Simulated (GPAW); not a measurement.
## Run report: SiH, property calculation

- system: SiH, multiplicity 2, SMILES [SiH]
- method: PBE/real-space grid, UKS, scalar-relativistic datasets (GPAW 26.7.0)

The geometry comes from this level: GFN2-xTB.

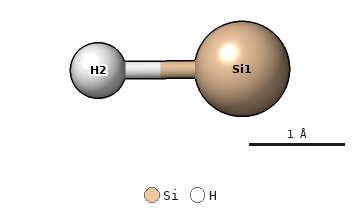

The structure (ball-and-stick view, seen at a tilt; atoms are numbered from 1 in the order of the input). Bond lengths as drawn: H–Si 1.52 Å.

The input (sp.py):
```python
import numpy as np
from ase.io import read
from ase.units import Debye
from gpaw import GPAW

system = read('molecule.sdf')
system.center(vacuum=4.5)
system.set_initial_magnetic_moments([1.0, 0.0])

calc = GPAW(mode='fd',
            h=0.18,
            xc='PBE',
            occupations={'name': 'fermi-dirac', 'width': 0.0, 'fixmagmom': True},
            maxiter=150,
            symmetry='off',
            txt='-')
system.calc = calc

energy = system.get_potential_energy()
print(f'Energy: {energy:.5f} eV')
forces = system.get_forces()
print('Forces (eV/Ang)')
for symbol, f in zip(system.symbols, forces):
    print(f'{symbol:2} {f[0]:9.4f} {f[1]:9.4f} {f[2]:9.4f}')
dipole = system.get_dipole_moment() / Debye
print(f'Dipole: {np.linalg.norm(dipole):.3f} D')
print('Moments:', system.get_magnetic_moments().round(3))
```

File molecule.sdf:
```

     RDKit          3D

  2  1  0  0  0  0  0  0  0  0999 V2000
    0.0000    0.0000    0.0000 Si  0  0  0  0  0  1  0  0  0  0  0  0
    0.0000    0.0000    1.5166 H   0  0  0  0  0  0  0  0  0  0  0  0
  2  1  1  0
M  RAD  1   1   2
M  END
$$$$
```

Hardware: 1 thread of Arm Neoverse V1, 24 GiB of memory available, shared host.

Run as:
```bash
OMP_NUM_THREADS=1 python sp.py
```

Log:
```
__  _  _
 | _ |_)|_||  |
 |__||  | ||/\| - 26.7.0

units:  Angstrom and eV
cores:  1
OpenMP: False

Versions:
  Python: 3.12.14
  ASE:    3.29.0
  Numpy:  2.5.5
  Scipy:  1.18.1
  Libxc:  7.0.0

        _gpaw.cpython-312-aarch64-linux-gnu.so

Input parameters:
  mode=FD(),
  h=0.18,
  maxiter=150,
  occupations=Occupations(name='fermi-dirac', width=0.0, fixmagmom=True),
  symmetry=Symmetry(point_group=False, time_reversal=False),
  xc=XC(name='PBE')

Diagonalizing LCAO Hamiltonian
Converting LCAO to fd mode
       .---------------------.
      /|                     |
     / |                     |
    /  |                     |
   /   |                     |
  /    |                     |
 *     |                     |
 |     |                     |
 |     |                     |
 |     |       H             |
 |     |       Si            |
 |     |                     |
 |     |                     |
 |     .---------------------.
 |    /                     /
 |   /                     /
 |  /                     /
 | /                     /
 |/                     /
 *---------------------*

Atoms  # Å, Bohr magnetons
|   | symbol |        x |        y |        z |    initial magnetic moments |
|---|--------|----------|----------|----------|-----------------------------|
| 0 |     Si | 4.500000 | 4.500000 | 4.500000 | ( 0.0000,  0.0000,  1.0000) |
| 1 |      H | 4.500000 | 4.500000 | 6.016600 | ( 0.0000,  0.0000,  0.0000) |

Unit cell  # Å
| periodic |        x |        y |         z |   lengths |    angles |
|----------|----------|----------|-----------|-----------|-----------|
|       no | 9.000000 | 0.000000 |  0.000000 |  9.000000 | 90.000000 |
|       no | 0.000000 | 9.000000 |  0.000000 |  9.000000 | 90.000000 |
|       no | 0.000000 | 0.000000 | 10.516600 | 10.516600 | 90.000000 |

Number of symmetries: 1
Symmetry operations  # r_c * U_cc + t_c -> r_c
|   | kind |            matrix            |
|---|------|------------------------------|
| 0 |  E   |  1, 0, 0,  0, 1, 0,  0, 0, 1 |

BZ-sampling:
  Number of BZ points: 1
  Number of IBZ points: 1

  Monkhorst-Pack size: [1, 1, 1]
  Monkhorst-Pack shift: [0, 0, 0]

K-points  # in reciprocal-cell coordinates
|   |                                coordinates |     weight |
|---|--------------------------------------------|------------|
| 0 | (  0.00000000,   0.00000000,   0.00000000) | 1.00000000 |

Uniform wave function grid shape: (np.int64(51), np.int64(51), np.int64(59))
Spin-components: 2 (collinear spins)
Bands:           5
Projectors:      8
Spin-degeneracy: 1
Datatype:        float64

  Storage: CPU
  Wave functions: 12_276_720 bytes (12_276_720 per core)

Parallelization:
  kpt:    1
  domain: 1
  band:   1

Density:
  Valence electrons: 5.0
  Components: 2
  Grid points: [52 52 60]
  Charge: 0.0  # |e|

Potential:
  Grid points: [52 52 60]

species:
  Si:
    name:    Silicon
    Z:       14.0
    valence: 4
    core:    10
    charge:  0.0  # [|e|]
    file:    Si.PBE.gz
    compensation charges:
      type: gauss
      rc: 0.33  # [Å]
      lmax: 2
    cutoffs:
      filter: 1.86  # [Å]
      core: 2.06  # [Å]
    projectors
    | kind |    occ | energy [eV] | rcut [Å] |
    |------|--------|-------------|----------|
    |   3s |  2.000 |     -10.812 |    1.058 |
    |   3p |  2.000 |      -4.081 |    1.058 |
    |    s |        |      16.399 |    1.058 |
    |    p |        |      23.130 |    1.058 |
    |    d |        |       0.000 |    1.058 |

    Using partial waves for Si as LCAO basis

  H:
    name:    Hydrogen
    Z:       1.0
    valence: 1
    core:    0
    charge:  0.0  # [|e|]
    file:    H.PBE.gz
    compensation charges:
      type: gauss
      rc: 0.15  # [Å]
      lmax: 2
    cutoffs:
      filter: 0.85  # [Å]
      core: 0.53  # [Å]
    projectors
    | kind |    occ | energy [eV] | rcut [Å] |
    |------|--------|-------------|----------|
    |   1s |  1.000 |      -6.494 |    0.476 |
    |    s |        |      20.717 |    0.476 |
    |    p |        |       0.000 |    0.476 |

    Using partial waves for H as LCAO basis

Reference energy: -7898.834412  # eV

eigensolver:
  PPCG
  Converge bands: occupied
  niter=2

density mixing:
  MSR1-Mixer
  Pratt-step length: 0.05
  Maximum mixing coefficient: 0.75
  Old densities: 10
  SVD Regularization: 0.005
  Good broyden scale: 1.0
  Trust region scale: 1.0
  Backstep threshold: 4.0
  History deletion threshold: 6.0
  Fourier metric: weight=20.0, sigma=0.015

occupation numbers:
  Fixed magnetic moment: 1.000
  # Zero width

FastPoissonSolver using
    Stencil: 6*3+1=19 point O(h^6) finite-difference Laplacian
    FFT axes: []
    FST axes: [np.int64(0), np.int64(1), np.int64(2)]

xc functional:
  name: PBE with 2 nearest neighbor stencil
interpolation: tri-quintic # 5. degree polynomial

Initialization done in: 1.281 s

convergence criteria:
- Maximum [total energy] change in last 3 cyles: 0.0005 eV / valence electron
- Maximum integral of absolute [dens]ity change: 0.0001 electrons / valence electron
- Maximum integral of absolute [eigenst]ate change: 4e-08 eV^2 / valence electron
maximum number of iterations: 150

SCF iterations
|iter     |     time |      energy | eigst |  dens |  magmom |
|---------|----------|-------------|-------|-------|---------|
|iter:   1| 00:00:02 |   -5.433314 | +0.94 |       |  +0.9907|
|iter:   2| 00:00:02 |   -5.389659 | -0.12 | -0.40 |  +0.9911|
|iter:   3| 00:00:03 |   -5.042634 | +0.40 | -0.42 |  +0.9972|
|iter:   4| 00:00:04 |   -5.045390 | -0.24 | -0.87 |  +0.9989|
|iter:   5| 00:00:05 |   -5.054634 | -1.09 | -1.27 |  +0.9998|
|iter:   6| 00:00:06 |   -5.056791 | -1.56 | -1.72 |  +1.0000|
|iter:   7| 00:00:07 |   -5.056957c| -2.53 | -2.36 |  +1.0000|
|iter:   8| 00:00:08 |   -5.057011c| -2.79 | -2.69 |  +1.0000|
|iter:   9| 00:00:09 |   -5.057016c| -3.79 | -3.24 |  +1.0000|
|iter:  10| 00:00:09 |   -5.057018c| -3.74 | -3.33 |  +1.0000|
[... 112 lines of further cycles ...]
|iter: 123| 00:01:52 |   -5.057073c| -4.00 | -4.15c|  +1.0000|
|iter: 124| 00:01:53 |   -5.057073c| -4.38 | -4.14c|  +1.0000|
|iter: 125| 00:01:54 |   -5.057073c| -4.34 | -4.39c|  +1.0000|
|iter: 126| 00:01:55 |   -5.057073c| -5.22 | -4.45c|  +1.0000|
|iter: 127| 00:01:56 |   -5.057073c| -5.49 | -4.60c|  +1.0000|
|iter: 128| 00:01:57 |   -5.057073c| -4.90 | -4.83c|  +1.0000|
|iter: 129| 00:01:58 |   -5.057073c| -6.63 | -4.90c|  +1.0000|
|iter: 130| 00:01:59 |   -5.057073c| -6.94 | -4.87c|  +1.0000|
|iter: 131| 00:01:59 |   -5.057073c| -6.91 | -4.81c|  +1.0000|
|iter: 132| 00:02:00 |   -5.057073c| -7.52c| -4.85c|  +1.0000|

Converged in 132 steps
SCF loop duration: 118.957 s (0.901 s/step)
Energy contributions relative to reference atoms: (reference = -7898.834412)

Energy contributions:
  Kinetic:           6.356044
  Coulomb:          -6.441061
  Zero:             -0.010605
  External:          0.000000
  Xc:               -4.961450
  Entropy:           0.000000
  Spinorbit:         0.000000
  ----------------------------
  Free energy:      -5.057073
  Extrapolated:     -5.057073

dipole moment: (0.000000, 0.000000, 0.022120)  # |e|*Ang

Total magnetic moment: (0.000000, 0.000000, 1.000000)

Local magnetic moments
|        x |        y |         z |
|----------|----------|-----------|
| 0.000000 | 0.000000 |  0.282313 |  # Si   0
| 0.000000 | 0.000000 | -0.004785 |  # H    1

Fermi levels: -4.338, -4.009
Eigenvalues  # (at kpt = [0.000, 0.000, 0.000])
| band index |      eig [eV] | occ [0-1] |      eig [eV] | occ [0-1] |
|------------|---------------|-----------|---------------|-----------|
|          0 |       -12.118 |     1.000 |       -11.523 |     1.000 |
|          1 |        -6.758 |     1.000 |        -6.473 |     1.000 |
|          2 |        -4.493 |     1.000 |        -3.833 |     0.000 |
|          3 |        -4.184 |     0.000 |        -2.835 |     0.000 |
|          4 |         0.039 |     0.000 |         0.277 |     0.000 |

Gap: 0.309 eV
Transition (v -> c):
  (s=0, k=0, n=2, [0.00, 0.00, 0.00]) -> (s=0, k=0, n=3, [0.00, 0.00, 0.00])
No difference between direct/indirect transitions
vacuum-level: 0.000  # V
Energy: -5.05707 eV

Forces  # eV/Ang
|        x |        y |        z |
|----------|----------|----------|
|  0.00000 | -0.00000 | -0.43196 |  # Si   0
| -0.00000 | -0.00000 |  0.43600 |  # H    1

Force computation time: 0.039  # s
Forces (eV/Ang)
Si    0.0000   -0.0000   -0.4320
H    -0.0000   -0.0000    0.4360
Dipole: 0.106 D
Moments: [ 0.282 -0.005]
```

Summary:

| quantity | value |
| --- | --- |
| outcome | converged |
| energy relative to the program's reference atoms | −5.0571 eV |
| largest force | 0.436 eV/Å |
| dipole moment | 0.11 D |
| wall time | 2 min |
| peak memory | 0.57 GiB |
